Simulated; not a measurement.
Ligand exchange: C4H10 + GeH2(CH3)I → C3H7I + GeH2(CH3)2

Species: C4H10 `CC(C)C`, singlet; GeH2(CH3)I, singlet; C3H7I (2-iodopropane) `CC(C)I`, singlet; GeH2(CH3)2, singlet. The partners trade CH3 for I: C–CH3 and Ge–I bonds give way to C–I and Ge–CH3.

Shapes, held fixed at every level: PBE0-D4/def2-TZVP. Programs: an electronic-structure code. The zero-point and thermal change to 298 K, harmonic and unscaled (PBE0-D4/def2-TZVP), is -5.0 kJ/mol.

```json
{"level": "HF/def2-TZVPP", "kind": "Hartree–Fock", "ΔH(298 K) (kJ/mol)": "+113.9", "less CCSD(T)/def2-TZVPP": "+25.8", "core time (sum over the molecules)": "–"}
{"level": "PBE-D4/def2-TZVPP", "kind": "GGA", "ΔH(298 K) (kJ/mol)": "+91.0", "less CCSD(T)/def2-TZVPP": "+2.9", "core time (sum over the molecules)": "28 s"}
{"level": "BHLYP-D4/def2-TZVPP", "kind": "global hybrid", "ΔH(298 K) (kJ/mol)": "+103.4", "less CCSD(T)/def2-TZVPP": "+15.3", "core time (sum over the molecules)": "39 s"}
{"level": "PBE0-D4/def2-TZVPP", "kind": "global hybrid", "ΔH(298 K) (kJ/mol)": "+98.5", "less CCSD(T)/def2-TZVPP": "+10.4", "core time (sum over the molecules)": "34 s"}
{"level": "wB97M-V/def2-TZVPP", "kind": "range-separated hybrid", "ΔH(298 K) (kJ/mol)": "+97.1", "less CCSD(T)/def2-TZVPP": "+9.0", "core time (sum over the molecules)": "2 min"}
{"level": "wB97X-V/def2-TZVPP", "kind": "range-separated hybrid", "ΔH(298 K) (kJ/mol)": "+98.2", "less CCSD(T)/def2-TZVPP": "+10.1", "core time (sum over the molecules)": "82 s"}
{"level": "MP2/def2-SVP", "kind": "perturbation theory", "ΔH(298 K) (kJ/mol)": "+108.9", "less CCSD(T)/def2-TZVPP": "+20.8", "core time (sum over the molecules)": "–"}
{"level": "CCSD(T)/def2-TZVPP", "kind": "coupled cluster or CI", "ΔH(298 K) (kJ/mol)": "+88.1", "less CCSD(T)/def2-TZVPP": "0.0", "core time (sum over the molecules)": "17 min"}
```

The highest level, CCSD(T)/def2-TZVPP, gives ΔH(298 K) = +88.1 kJ/mol; the levels span +88.1 to +113.9. The column of differences is taken from that level and isn't an error. No measured value is set beside it here. For atoms past krypton def2 sets carry core potentials with scalar relativity. Relativity is left out for Ge. Outer-core shells of Ge, I are correlated in most correlated rows, in sets that cover them unevenly. CCSD(T)/def2-TZVPP lies outside the range of all other levels here, so it shouldn't be taken on trust. Core time is wall time times threads, on shared x86 and Arm servers, and rough.

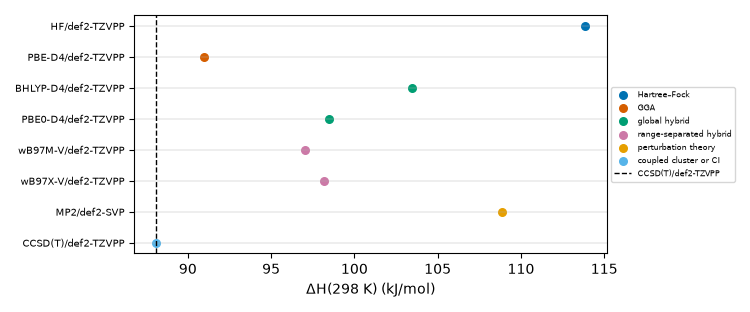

The values of the table, level by level.

Timing: 32 timed runs behind this (inputs of 8 to 14 atoms) took 1 s to 4.2 min of wall time each (median 5.1 s), on 2 to 4 threads of Arm Neoverse V2 or Intel Xeon 6975P-C (where recorded), plus one NVIDIA H100 GPU for one of the runs. Of these: PBE-D4/def2-TZVPP single point (4 runs), 1 to 3.9 s each on 2 to 4 threads; BHLYP-D4/def2-TZVPP single point (4 runs), 1.2 to 6 s each on 2 to 4 threads; wB97M-V/def2-TZVPP single point (4 runs), 4 to 18 s each on 2 to 4 threads; PBE0-D4/def2-TZVP vibrational analysis (4 runs), 53 s to 4.2 min each on 2 to 4 threads. This isn't a like-for-like benchmark. Some hosts and some GPUs were shared, and the program was a development build.
